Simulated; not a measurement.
## Electronic structure of GaHNOP (SMILES [NH+]1=[Ga-2][O+]=P1) in real space

Input

```
crystal:
  periodic: [false, false, false]
  atoms:
    - {symbol: Ga, position_ang: [-3.362165, 0.359227, 1.731107]}
    - {symbol: "N", position_ang: [-1.439845, -0.673487, 1.756988]}
    - {symbol: O, position_ang: [-2.152390, 0.861147, 0.028818]}
    - {symbol: P, position_ang: [-0.926563, -0.022026, 0.380478]}
    - {symbol: H, position_ang: [-0.875776, -1.330392, 2.292567]}
basis:
  gaussian: {orbitals: def2-TZVPD}
hamiltonian: {xc: {name: PBE0}}
output: {forces: true, orbitals: {seedname: orbitals}}
```

Launched as:

```sh
dft run input.yaml --threads 2 --pin off --max-ram 4350MiB --events-out events.jsonl --progress --plain --runs-dir runs
```

Geometry: PBE0-D3(BJ)/def2-SVP.

The calculation used isolated molecule in a Gaussian basis; Kohn-Sham density functional theory, functional PBE0.

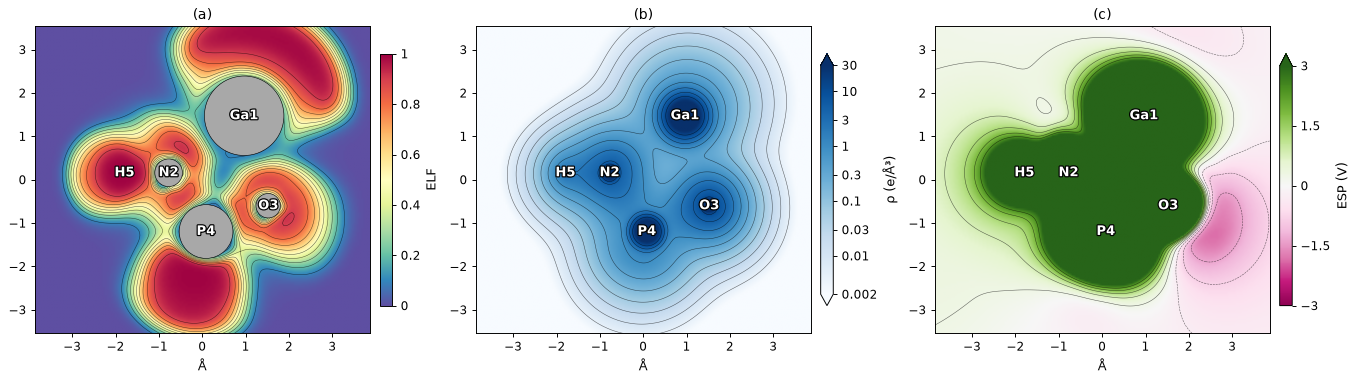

Figure 1. (a) electron localisation function; (b) electron density; (c) molecular electrostatic potential on the molecular plane. Grey discs cover the atomic cores in the ELF map.

Q: Read the bonding off the picture.

A: Atoms in the plane: Ga, N, O, P and H. P–O (1.55 Å): ρ is about 1.7 e/Å³ halfway; the ELF peaks at about 0.85 between the atoms: a short, strongly polar bond. P–N (1.61 Å): ρ is about 1.6 e/Å³ halfway; the ELF peaks at about 0.90 between the atoms; a short, strongly polar bond. Ga–O (2.15 Å): ρ is about 0.42 e/Å³ halfway; the ELF peaks at about 0.85 in the valence shell of O, 0.6 Å from its nucleus, and is about 0.25 at the midpoint. Ga–N (2.18 Å): ρ is about 0.43 e/Å³ halfway; the ELF peaks at about 0.90 in the valence shell of N, 0.6 Å from its nucleus, and is about 0.30 at the midpoint. N–H (1.02 Å): ρ is about 2.8 e/Å³ halfway; the ELF climbs to about 1 towards the hydrogen, as it does in any bond to H; an ordinary covalent bond to hydrogen. The ELF also peaks beside P4 and O3, away from the bonds: lone-pair regions. In this plane, outside the dense part of the molecule, the potential is most negative (−1.8 V) near O3.

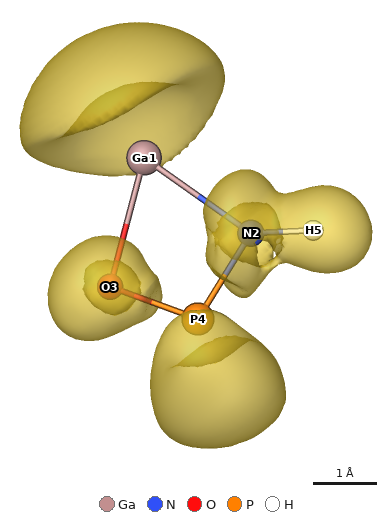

Figure 2. Isosurface of the electron localisation function at 0.75 (yellow), seen at a tilt. Core shells and regions of very low density are left out.

Q: Describe the localisation domains.

A: The surface consists of one region on O in which the atom's valence shell and bonds are merged, one lobe on Ga, pointing away from the bonds (lone pairs), one lobe on P, pointing away from the bonds (lone pairs) and one joined region spread over several atoms (H, N), in which their bonds and any lone pairs are merged.

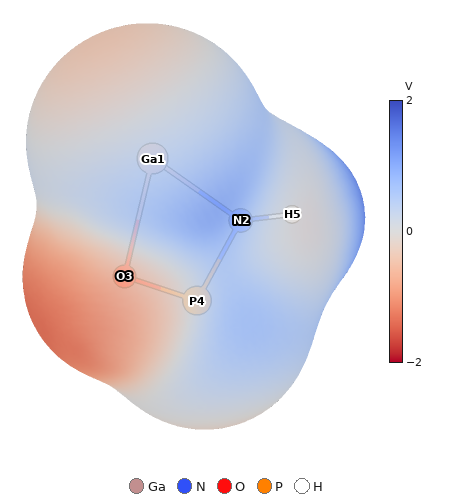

Figure 3. The molecular electrostatic potential painted on the density surface at 0.001 e/bohr³, seen at a tilt; red is negative and blue positive.

Q: Describe the electrostatic potential map.

A: The most negative region (about −1.3 V, or −30 kcal/mol for a unit charge) lies over O3, the most positive (about +1.6 V, or +37 kcal/mol for a unit charge) over H5. O3 is a likely acceptor of a hydrogen bond.

Q: How polar is the molecule by this calculation?

A: Its dipole moment is 2.21 D.

The run behind this (5 atoms in its input) needed 5.4 s of wall time on 2 threads of Arm Neoverse V1. The host was shared, so the time is rough. The program was a development build.
